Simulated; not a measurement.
# Y on Ti(0001): change of the work function

Wanted: Δφ(θ) for Y/Ti(0001), starting from the top site.

Method: plane-wave DFT, PBE, built-in PAW, in the first sound run; inputs show where later runs differ.

**1. Set-up**

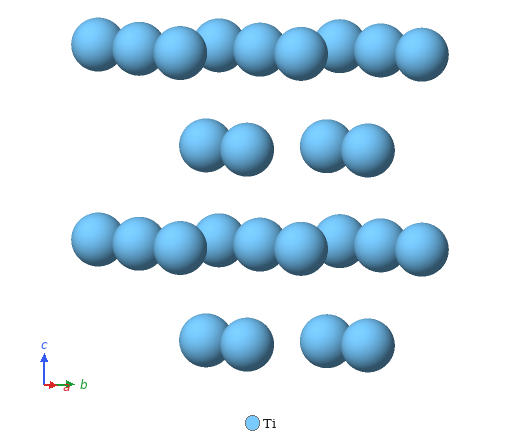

The starting structure, seen from the side, with the c axis up (titanium blue). 2×2×1 cells are drawn. Some periodic images of atoms are drawn too.

The cell holds 4 atoms: 4 Ti. Its edges and angles: a = 2.950 Å, b = 2.950 Å, c = 25.027 Å, α = 90.0°, β = 90.0°, γ = 60.0°. Vacuum lies along c.

**2. The clean slab**

The bare slab comes first, as the zero from which every change is counted. The two lowest layers are held at bulk places and the upper ones relax. The dipole correction removes the false field that a one-sided slab makes across the periodic vacuum, so each face gets a flat vacuum level of its own.

Input file input.yaml:

```yaml
crystal:
  lattice:
    - [2.95, 0.0, 0.0]
    - [1.475, 2.5547749412, 0.0]
    - [0.0, 0.0, 25.0269]
  atoms:
    - { symbol: Ti, position: [0.6666666667, 0.6666666667, 0.3596130564] }
    - { symbol: Ti, position: [0.0, 0.0, 0.4532043521] }
    - { symbol: Ti, position: [0.6666666667, 0.6666666667, 0.5467956479] }
    - { symbol: Ti, position: [0.0, 0.0, 0.6403869436] }
kpoints:
  mp_grid: { grid: [12, 12, 1] }
hamiltonian:
  xc: pbe
scf:
  occupations: { method: fermi_dirac, width: 0.1 }
  convergence: { dr2_threshold: 1.0e-08 }
efield:
  axis: 3
  dipole_correction: true
  ramp_position: 0.97
  ramp_width: 0.06
relax:
  f_tol: 0.02
  max_steps: 60
  constraints: [{ sites: [0, 1] }]
output:
  write_potential: true
  write_density: true
  volumetric_format: npy
```

Command:

```sh
dft run input.yaml --threads 4 --pin off --max-ram 12288MiB --backend cpu --events-out ev --progress --plain --runs-dir out
```

Numbers of over 12 decimals in the logs are rounded to 6 here.

What it wrote:

```text
Engine: dft, aarch64-unknown-linux-gnu
Pseudopotentials: kind: paw
Pseudopotential: Ti, paw, valence charge 12, recommended cutoff 420 eV (normal), Ti.paw
Functional definition: PBE
  parameter kappa = 0.804
  parameter beta = 0.066725
  exchange = pbe_x(kappa = kappa, mu = beta*pi^2/3)
  correlation = pbe_c(beta = beta)
Crystal: 4 atoms, lattice volume = 188.617 Å³
Basis set: ecut = 420 eV, 3611 PW (Γ), exchange–correlation on 40×40×360 points (8 copies of the dense FFT grid, shifted against one another)
Bands: 29, of which v1, the nominal top of the filled ones, is band 24 counted from 1 (23 counted from 0)
Symmetry: 6 space group operations
k-points: 19 of 144 (time reversal used)
Non-local potential: Ti, projectors of the file, l = 0: 3, l = 1: 2, l = 2: 3, l = 3: 1
PAW form: soft (Blöchl's): semilocal exchange-correlation on the pseudo side does not see the compensation charge
PAW one-centre angular grid: Ti, 590 points (default); XC on 64 Gauss nodes
Initial density: superposition of atomic densities (neutral atoms: chi_scale 0, normalization atom), corrected by the library's trained network
Initial wavefunctions: pseudopotential atomic-orbital guess
Functional: x = pbe(κ = 0.804, μ = 0.219515), c = pbe(β = 0.066725)
SCF iter   1: F=—  HF=-9996.827743 eV  |F-HF|=—  |Δ(HF+E_count)|=         —  Δρ=6.22e-3  dr2=3.89e-1  ethr=1.77e-3  p=0.000 e·Å  D=5.72e-14 V/Å  ΔV_dip=-0.00 eV  dr2_dipole=9.47e-6  V_vac-E_F(+/−)=4.09/4.09 eV  ⟨swp⟩=7.0  Hψ=5629  notcnv=0
efield: sawtooth ramp at fractional position 0.9700 (set: `efield.ramp_position`, or a place that a band, a saddle search or an elastic batch's reference lends), width 0.0600; the density the first Hamiltonian is built on has a dipole p = 0.000 e·Å; the dipole correction subtracts the counter field D = 5.72e-14 V/Å, which shifts the + side's vacuum level by -0.00 eV against the − side's; the planar-averaged density in the ramp window peaks in size at 3.0e-5 e/Å³
automatic band count: the SCF goes on with 34 bands, as 29 were too few: the levels above may hold too much charge
preconditioner: auto → LDOS  [metal: Δε(μ)=0.033 eV  Ē_g=2.762 eV  σ=0.100 eV  W_gap=0.08  n_scr=16 (ndim 8)  ℏωp=10.8 eV  f_vac=0.550  D(μ)=8.41/eV (n_scr^D=88)  β→1.0]
SCF iter   2: F=—  HF=-9996.820566 eV  |F-HF|=—  |Δ(HF+E_count)|=   7.18e-3  Δρ=2.07e-3  dr2=1.66e-2  ethr=8.11e-4  p=-0.000 e·Å  D=-3.83e-5 V/Å  ΔV_dip=0.00 eV  dr2_dipole=2.48e-6  V_vac-E_F(+/−)=4.36/4.36 eV  ⟨swp⟩=1.9  Hψ=850  notcnv=0
SCF iter   3: F=—  HF=-9996.820324 eV  |F-HF|=—  |Δ(HF+E_count)|=   2.43e-4  Δρ=7.15e-4  dr2=2.59e-3  ethr=3.45e-5  p=-0.000 e·Å  D=-4.47e-5 V/Å  ΔV_dip=0.00 eV  dr2_dipole=9.85e-8  V_vac-E_F(+/−)=4.36/4.36 eV  ⟨swp⟩=2.1  Hψ=828  notcnv=0
SCF iter   4: F=—  HF=-9996.820197 eV  |F-HF|=—  |Δ(HF+E_count)|=   1.27e-4  Δρ=1.83e-4  dr2=7.43e-5  ethr=5.40e-6  p=-0.000 e·Å  D=-7.22e-6 V/Å  ΔV_dip=0.00 eV  dr2_dipole=6.13e-7  V_vac-E_F(+/−)=4.39/4.39 eV  ⟨swp⟩=2.0  Hψ=788  notcnv=0
SCF iter   5: F=—  HF=-9996.820294 eV  |F-HF|=—  |Δ(HF+E_count)|=   9.74e-5  Δρ=1.05e-4  dr2=4.27e-5  ethr=1.55e-7  p=-0.000 e·Å  D=-6.02e-6 V/Å  ΔV_dip=0.00 eV  dr2_dipole=2.14e-9  V_vac-E_F(+/−)=4.40/4.40 eV  ⟨swp⟩=3.4  Hψ=1271  notcnv=0
SCF iter   6: F=—  HF=-9996.820299 eV  |F-HF|=—  |Δ(HF+E_count)|=   5.17e-6  Δρ=3.45e-5  dr2=6.91e-6  ethr=8.90e-8  p=0.000 e·Å  D=5.34e-6 V/Å  ΔV_dip=-0.00 eV  dr2_dipole=4.49e-12  V_vac-E_F(+/−)=4.41/4.41 eV  ⟨swp⟩=2.2  Hψ=859  notcnv=0
SCF iter   7: F=—  HF=-9996.820326 eV  |F-HF|=—  |Δ(HF+E_count)|=   2.63e-5  Δρ=9.73e-6  dr2=2.31e-7  ethr=1.44e-8  p=0.000 e·Å  D=4.34e-6 V/Å  ΔV_dip=-0.00 eV  dr2_dipole=2.61e-10  V_vac-E_F(+/−)=4.41/4.41 eV  ⟨swp⟩=1.5  Hψ=670  notcnv=0
SCF iter   8: F=—  HF=-9996.820326 eV  |F-HF|=—  |Δ(HF+E_count)|=   3.11e-7  Δρ=4.96e-6  dr2=7.05e-8  ethr=4.82e-10  p=0.000 e·Å  D=3.41e-6 V/Å  ΔV_dip=-0.00 eV  dr2_dipole=1.15e-11  V_vac-E_F(+/−)=4.41/4.41 eV  ⟨swp⟩=3.0  Hψ=1249  notcnv=0
SCF iter   9: F=-9996.820326 eV  HF=-9996.820326 eV  |F-HF|=4.66e-9  |Δ(HF+E_count)|=   1.10e-8  Δρ=1.31e-6  dr2=3.16e-9  ethr=2.08e-11  p=0.000 e·Å  D=1.86e-6 V/Å  ΔV_dip=-0.00 eV  dr2_dipole=2.64e-11  V_vac-E_F(+/−)=4.41/4.41 eV  ⟨swp⟩=7.9  Hψ=4145  notcnv=0
SCF 1 converged in 9 iterations: F = -9996.820326 eV  dr2 = 3.16e-9
  greatest PAW one-centre occupation: 0.999 electrons in one spin orbital (limit 2), on the Ti atom at site 2 (counted from 0), in its partial waves of l = 0
relax step   1: F+E_penalty+E_count = -9996.82032589 eV  Δ(F+E_penalty+E_count) = +0.000e0 eV  max|allowed force component| = 6.136e-1 eV/Å  Δτ_max = 0.0000 Å  (9 SCF iters, accepted)
Bands: 34, of which v1, the nominal top of the filled ones, is band 24 counted from 1 (23 counted from 0)
Initial density: handed on by an earlier stage of this run
Initial wavefunctions: those handed on with the density
SCF iter   1: F=—  HF=-9997.020719 eV  |F-HF|=—  |Δ(HF+E_count)|=         —  Δρ=1.54e-2  dr2=3.23e0  ethr=3.10e-3  p=0.000 e·Å  D=6.90e-7 V/Å  ΔV_dip=-0.00 eV  dr2_dipole=2.03e-1  V_vac-E_F(+/−)=4.45/4.45 eV  ⟨swp⟩=4.8  Hψ=1854  notcnv=0
efield: sawtooth ramp at fractional position 0.9700 (set: `efield.ramp_position`, or a place that a band, a saddle search or an elastic batch's reference lends), width 0.0600; the density the first Hamiltonian is built on has a dipole p = 0.000 e·Å; the dipole correction subtracts the counter field D = 6.90e-7 V/Å, which shifts the + side's vacuum level by -0.00 eV against the − side's; the planar-averaged density in the ramp window peaks in size at 8.7e-6 e/Å³
preconditioner: auto → LDOS  [metal: Δε(μ)=0.006 eV  Ē_g=2.864 eV  σ=0.100 eV  W_gap=0.02  n_scr=16 (ndim 8)  ℏωp=10.8 eV  f_vac=0.560  D(μ)=7.32/eV (n_scr^D=62)  β→1.0]
SCF iter   2: F=—  HF=-9996.896701 eV  |F-HF|=—  |Δ(HF+E_count)|=   1.24e-1  Δρ=7.26e-3  dr2=5.18e-1  ethr=3.10e-3  p=0.018 e·Å  D=1.74e-2 V/Å  ΔV_dip=-0.44 eV  dr2_dipole=8.81e-2  V_vac-E_F(+/−)=4.00/4.43 eV  ⟨swp⟩=2.1  Hψ=1128  notcnv=0
SCF iter   3: F=—  HF=-9996.864918 eV  |F-HF|=—  |Δ(HF+E_count)|=   3.18e-2  Δρ=2.42e-3  dr2=6.44e-2  ethr=1.08e-3  p=0.007 e·Å  D=6.93e-3 V/Å  ΔV_dip=-0.17 eV  dr2_dipole=1.04e-2  V_vac-E_F(+/−)=4.26/4.43 eV  ⟨swp⟩=2.1  Hψ=988  notcnv=0
SCF iter   4: F=—  HF=-9996.859779 eV  |F-HF|=—  |Δ(HF+E_count)|=   5.14e-3  Δρ=9.85e-4  dr2=8.07e-3  ethr=1.34e-4  p=0.007 e·Å  D=6.69e-3 V/Å  ΔV_dip=-0.17 eV  dr2_dipole=2.47e-3  V_vac-E_F(+/−)=4.26/4.43 eV  ⟨swp⟩=2.1  Hψ=974  notcnv=0
SCF iter   5: F=—  HF=-9996.859571 eV  |F-HF|=—  |Δ(HF+E_count)|=   2.08e-4  Δρ=1.72e-4  dr2=9.56e-5  ethr=1.68e-5  p=0.006 e·Å  D=5.68e-3 V/Å  ΔV_dip=-0.14 eV  dr2_dipole=1.68e-5  V_vac-E_F(+/−)=4.29/4.43 eV  ⟨swp⟩=1.9  Hψ=759  notcnv=0
SCF iter   6: F=—  HF=-9996.859598 eV  |F-HF|=—  |Δ(HF+E_count)|=   2.75e-5  Δρ=9.00e-5  dr2=6.59e-5  ethr=1.99e-7  p=0.005 e·Å  D=5.13e-3 V/Å  ΔV_dip=-0.13 eV  dr2_dipole=5.10e-6  V_vac-E_F(+/−)=4.30/4.43 eV  ⟨swp⟩=2.3  Hψ=888  notcnv=0
SCF iter   7: F=—  HF=-9996.859606 eV  |F-HF|=—  |Δ(HF+E_count)|=   8.13e-6  Δρ=5.04e-5  dr2=8.15e-6  ethr=1.37e-7  p=0.005 e·Å  D=4.68e-3 V/Å  ΔV_dip=-0.12 eV  dr2_dipole=1.85e-6  V_vac-E_F(+/−)=4.31/4.43 eV  ⟨swp⟩=1.7  Hψ=678  notcnv=0
SCF iter   8: F=—  HF=-9996.859637 eV  |F-HF|=—  |Δ(HF+E_count)|=   3.11e-5  Δρ=1.65e-5  dr2=1.25e-6  ethr=1.70e-8  p=0.005 e·Å  D=4.37e-3 V/Å  ΔV_dip=-0.11 eV  dr2_dipole=3.61e-8  V_vac-E_F(+/−)=4.32/4.43 eV  ⟨swp⟩=2.5  Hψ=1020  notcnv=0
SCF iter   9: F=—  HF=-9996.859637 eV  |F-HF|=—  |Δ(HF+E_count)|=   1.30e-7  Δρ=6.35e-6  dr2=1.45e-7  ethr=2.60e-9  p=0.004 e·Å  D=4.27e-3 V/Å  ΔV_dip=-0.11 eV  dr2_dipole=6.59e-9  V_vac-E_F(+/−)=4.32/4.43 eV  ⟨swp⟩=2.1  Hψ=814  notcnv=0
SCF iter  10: F=—  HF=-9996.859637 eV  |F-HF|=—  |Δ(HF+E_count)|=   2.23e-8  Δρ=1.77e-6  dr2=1.75e-8  ethr=3.01e-10  p=0.004 e·Å  D=4.25e-3 V/Å  ΔV_dip=-0.11 eV  dr2_dipole=1.63e-9  V_vac-E_F(+/−)=4.32/4.43 eV  ⟨swp⟩=2.6  Hψ=940  notcnv=0
SCF iter  11: F=-9996.859637 eV  HF=-9996.859637 eV  |F-HF|=8.57e-10  |Δ(HF+E_count)|=   7.38e-9  Δρ=6.03e-7  dr2=2.44e-9  ethr=2.08e-11  p=0.004 e·Å  D=4.24e-3 V/Å  ΔV_dip=-0.11 eV  dr2_dipole=4.98e-10  V_vac-E_F(+/−)=4.32/4.43 eV  ⟨swp⟩=9.3  Hψ=3722  notcnv=0
SCF 2 converged in 11 iterations: F = -9996.859637 eV  dr2 = 2.44e-9
  greatest PAW one-centre occupation: 0.999 electrons in one spin orbital (limit 2), on the Ti atom at site 1 (counted from 0), in its partial waves of l = 0
relax step   2: F+E_penalty+E_count = -9996.85963747 eV  Δ(F+E_penalty+E_count) = -3.931e-2 eV  max|allowed force component| = 4.318e-1 eV/Å  Δτ_max = 0.1956 Å  (11 SCF iters, accepted)
iter 1 solved again at ethr=1.59e-3 eV; its pass at ethr=3.10e-3 eV (dr2=7.66e-1 eV) is discarded
SCF iter   1: F=—  HF=-9996.908496 eV  |F-HF|=—  |Δ(HF+E_count)|=         —  Δρ=7.69e-3  dr2=8.62e-1  ethr=1.59e-3  p=0.004 e·Å  D=4.24e-3 V/Å  ΔV_dip=-0.11 eV  dr2_dipole=4.10e-2  V_vac-E_F(+/−)=4.31/4.42 eV  ⟨swp⟩=1.0  Hψ=2302  notcnv=0
efield: sawtooth ramp at fractional position 0.9700 (set: `efield.ramp_position`, or a place that a band, a saddle search or an elastic batch's reference lends), width 0.0600; the density the first Hamiltonian is built on has a dipole p = 0.004 e·Å; the dipole correction subtracts the counter field D = 4.24e-3 V/Å, which shifts the + side's vacuum level by -0.11 eV against the − side's; the planar-averaged density in the ramp window peaks in size at 7.3e-6 e/Å³
preconditioner: auto → LDOS  [metal: Δε(μ)=0.012 eV  Ē_g=2.791 eV  σ=0.100 eV  W_gap=0.03  n_scr=16 (ndim 8)  ℏωp=10.8 eV  f_vac=0.555  D(μ)=7.84/eV (n_scr^D=74)  β→1.0]
SCF iter   2: F=—  HF=-9996.881424 eV  |F-HF|=—  |Δ(HF+E_count)|=   2.71e-2  Δρ=3.90e-3  dr2=1.36e-1  ethr=1.59e-3  p=-0.001 e·Å  D=-1.03e-3 V/Å  ΔV_dip=0.03 eV  dr2_dipole=2.98e-5  V_vac-E_F(+/−)=4.46/4.44 eV  ⟨swp⟩=2.1  Hψ=803  notcnv=0
SCF iter   3: F=—  HF=-9996.876836 eV  |F-HF|=—  |Δ(HF+E_count)|=   4.59e-3  Δρ=1.02e-3  dr2=7.96e-3  ethr=2.84e-4  p=0.001 e·Å  D=1.33e-3 V/Å  ΔV_dip=-0.03 eV  dr2_dipole=4.47e-4  V_vac-E_F(+/−)=4.39/4.43 eV  ⟨swp⟩=2.0  Hψ=893  notcnv=0
SCF iter   4: F=—  HF=-9996.876294 eV  |F-HF|=—  |Δ(HF+E_count)|=   5.42e-4  Δρ=2.15e-4  dr2=1.88e-4  ethr=1.66e-5  p=0.001 e·Å  D=1.32e-3 V/Å  ΔV_dip=-0.03 eV  dr2_dipole=4.33e-5  V_vac-E_F(+/−)=4.39/4.43 eV  ⟨swp⟩=2.0  Hψ=779  notcnv=0
SCF iter   5: F=—  HF=-9996.876314 eV  |F-HF|=—  |Δ(HF+E_count)|=   2.03e-5  Δρ=8.59e-5  dr2=4.19e-5  ethr=3.92e-7  p=0.002 e·Å  D=1.54e-3 V/Å  ΔV_dip=-0.04 eV  dr2_dipole=6.00e-6  V_vac-E_F(+/−)=4.39/4.42 eV  ⟨swp⟩=2.3  Hψ=962  notcnv=0
SCF iter   6: F=—  HF=-9996.876353 eV  |F-HF|=—  |Δ(HF+E_count)|=   3.85e-5  Δρ=3.19e-5  dr2=6.27e-6  ethr=8.73e-8  p=0.002 e·Å  D=1.75e-3 V/Å  ΔV_dip=-0.04 eV  dr2_dipole=2.46e-7  V_vac-E_F(+/−)=4.38/4.42 eV  ⟨swp⟩=2.0  Hψ=789  notcnv=0
SCF iter   7: F=—  HF=-9996.876383 eV  |F-HF|=—  |Δ(HF+E_count)|=   3.04e-5  Δρ=1.32e-5  dr2=9.85e-7  ethr=1.31e-8  p=0.002 e·Å  D=1.88e-3 V/Å  ΔV_dip=-0.05 eV  dr2_dipole=1.33e-7  V_vac-E_F(+/−)=4.38/4.42 eV  ⟨swp⟩=2.1  Hψ=797  notcnv=0
SCF iter   8: F=—  HF=-9996.876384 eV  |F-HF|=—  |Δ(HF+E_count)|=   1.86e-7  Δρ=5.15e-6  dr2=2.26e-7  ethr=2.05e-9  p=0.002 e·Å  D=1.96e-3 V/Å  ΔV_dip=-0.05 eV  dr2_dipole=1.79e-8  V_vac-E_F(+/−)=4.37/4.42 eV  ⟨swp⟩=2.1  Hψ=829  notcnv=0
SCF iter   9: F=-9996.876384 eV  HF=-9996.876384 eV  |F-HF|=5.95e-9  |Δ(HF+E_count)|=   1.34e-8  Δρ=1.63e-6  dr2=7.68e-9  ethr=2.08e-11  p=0.002 e·Å  D=1.99e-3 V/Å  ΔV_dip=-0.05 eV  dr2_dipole=3.83e-10  V_vac-E_F(+/−)=4.37/4.42 eV  ⟨swp⟩=8.6  Hψ=4536  notcnv=0
SCF 3 converged in 9 iterations: F = -9996.876384 eV  dr2 = 7.68e-9
relax step   3: F+E_penalty+E_count = -9996.87638356 eV  Δ(F+E_penalty+E_count) = -1.675e-2 eV  max|allowed force component| = 1.190e-2 eV/Å  Δτ_max = 0.0899 Å  (9 SCF iters, accepted)
NSCF: frozen V_eff on 19 k-points
the band table was solved once a step of the walk had ended and its energy, with any forces and stress, was formed, with the checks that follow a solve (2893 applications of the Hamiltonian). They found nothing against the state; the energy, forces and stress were not computed again (output.eigenvalues in the input reference)
WARN: The input density's exchange-correlation potential varies sharply where the density is thin. Do not read a vacuum level from v_tot or v_xc, or from such a field of the output density. On a cell that repeats whose density bears no net charge and no dipole along the vacuum's axis use v_es (v_loc + v_h of the components); under efield.dipole_correction with no amplitude use v_es + v_field, which holds any external [...]
SCF converged after 9 iterations
Free energy (F): -9996.876384 eV
Harris-Foulkes:  -9996.876384 eV  (|F-HF|=5.95e-9)
Internal energy: -9996.623465 eV  (E = F + TS)
E sigma→0 (E₀):  -9996.749924 eV
Entropy (-TS):   -0.252919 eV (-63.230 meV/atom)
Fermi energy:    2.290332 eV
Dipole field:    D = 0.002018 V/Å  (p = 0.002104 e·Å, saw-weighted, corrected)
Work function:   Φ+ = 4.3729 eV   Φ− = 4.4234 eV
Levels:          The Fermi level and band energies are counted from a zero that moves with the ramp; work functions are not
--- Per-component energies (eV) ---
  E_band       = -1160.708086
  E_kinetic    = 1085.706683
  E_local      = -50168.131695  (includes V_loc(G=0)·N_el)
  E_nonlocal   = 34.277157
  E_hartree    = 24527.751569
  E_xc         = -386.964372
  E_vxc        = -483.802244  (∫ρ·V_xc dr)
  E_paw        = -4190.770097  (= ΣΔE_a)
  E_vpaw       = -684.249600  (= ΣTr[D̂ρ^β])
  E_aug_tail   = 0.000492  (compensation charges beyond the density's cutoff)
  E_efield     = 0.000002  (sawtooth field / dipole correction)
  E_vefield    = 0.000915  (∫n·V_field dr)
  E_ewald      = 19101.506797
  E_smearing   = -0.252919  (= −TS)
  E_closure    = -0.000000  (closes the sum)
  Σ components = -9996.876384   (vs F -9996.876384, Δ=0.00e0)
--- Forces (eV/Å), atoms counted from 1 ---
  atom   1  Ti     0.00000000     0.00000000     0.60717096
  atom   2  Ti     0.00000000    -0.00000000    -0.58698495
  atom   3  Ti     0.00000000     0.00000000    -0.00824482
  atom   4  Ti    -0.00000000    -0.00000000    -0.01190260
  max |Σ_I F_I| component: 3.86e-5 eV/Å
--- Band table (eV; the first three rows and the last of 19) ---
  k-point 0: bands = [... 20 lower, 2.0512, 2.2819, 2.7160, 2.7943, 2.9364, 2.9364, 3.0094, 3.0094, ... 6 higher]
  k-point 1: bands = [... 20 lower, 1.9894, 2.2496, 2.5399, 2.6448, 2.8456, 2.9373, 3.0405, 3.0898, ... 6 higher]
  k-point 2: bands = [... 20 lower, 1.7486, 2.0197, 2.1514, 2.4575, 2.5617, 2.7274, 3.0024, 3.2370, ... 6 higher]
  k-point 18: bands = [... 20 lower, 1.1279, 1.5089, 1.5929, 2.2386, 2.2466, 2.3803, 2.4174, 2.5706, ... 6 higher]
--- Relaxed structure (3 steps of the walk, 3 accepted, 0 SCFs on fresh bases) ---
  F+E_penalty+E_count = -9996.87638356 eV   max|allowed force component| = 1.190e-2 eV/Å
  atoms:
    - { symbol: Ti, position: [0.666667, 0.666667, 0.3596130564] }
    - { symbol: Ti, position: [0.0, 0.0, 0.4532043521] }
    - { symbol: Ti, position: [0.666667, 0.666667, 0.549513] }
    - { symbol: Ti, position: [0, 0, 0.636167] }
```

Run time: 11 s. Hardware: 4 threads of Arm Neoverse V1, shared host; peak memory 0.51 GiB; 44 s of CPU time.

Relaxation path:

| step | energy less that of the first step (eV) | largest force component (eV/Å) |
| --- | --- | --- |
| 1 | 0.0000 | 0.6136 |
| 2 | -0.0393 | 0.4318 |
| 3 | -0.0561 | 0.0119 |

Forces are held to the 6 operations that the run works with; a distortion that breaks them can't arise in this run.

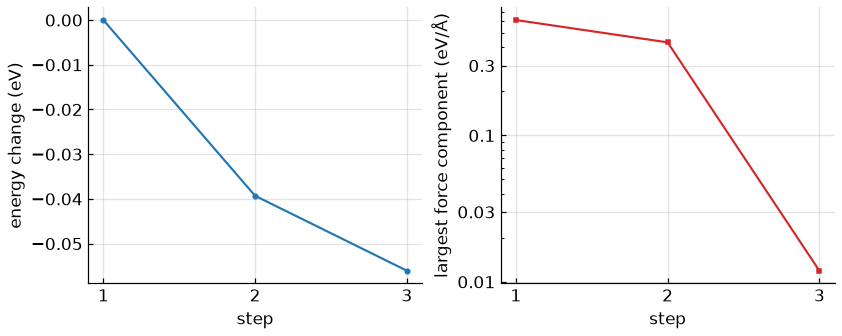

Energy and largest force along the relaxation.

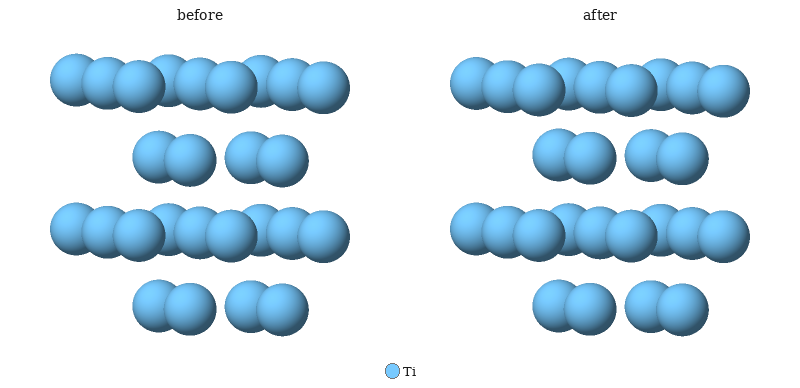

Before and after, at one scale.

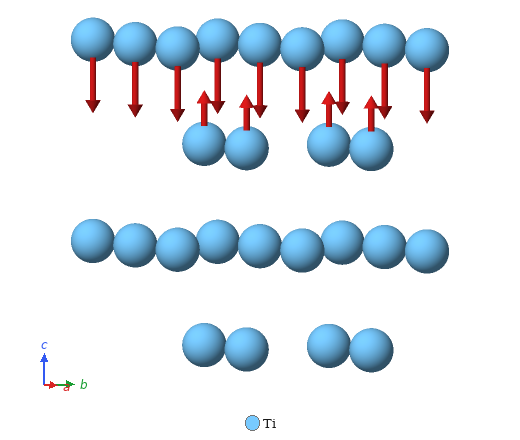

Displacements in the relaxation, exaggerated; the longest in the cell stands for 0.11 Å. 2×2×1 cells are drawn. Some periodic images of atoms are drawn too.

The atoms that moved most (Å):

```
atom     dx     dy      dz  length
 Ti4  0.000  0.000  -0.106   0.106
 Ti3  0.000  0.000   0.068   0.068
```

Final coordinates:

```xyz
4
Lattice="2.9500 0.0000 0.0000 1.4750 2.5548 0.0000 0.0000 0.0000 25.0269" Properties=species:S:1:pos:R:3
Ti    2.9500    1.7032    9.0000
Ti    0.0000    0.0000   11.3423
Ti    2.9500    1.7032   13.7526
Ti    0.0000    0.0000   15.9213
```

Numbers from this step:

| Quantity | Value |
| --- | --- |
| energy at zero smearing | -9996.7499 eV |
| work function, upper face | 4.373 eV |
| work function, lower face | 4.423 eV |
| dipole along the normal | 0.002104 e·Å |
| step between the vacuum levels | -0.05051 eV |

[end of part 1 of 6]

[Logs are printed without paths, hosts, clocks, repeated set-up lines and the standing remarks that a program may print on its own settings, such as how far it seeks lower states.]

[Hosts, paths, dates, database ids (printed as entryN), source tags and the programs' standing remarks are cut or masked in the printed files.]

[Maps of the electrostatic potential energy from the program leave out the sawtooth potential of an applied field or a dipole correction, so their vacuum need not be flat; planar profiles and work functions include it.]
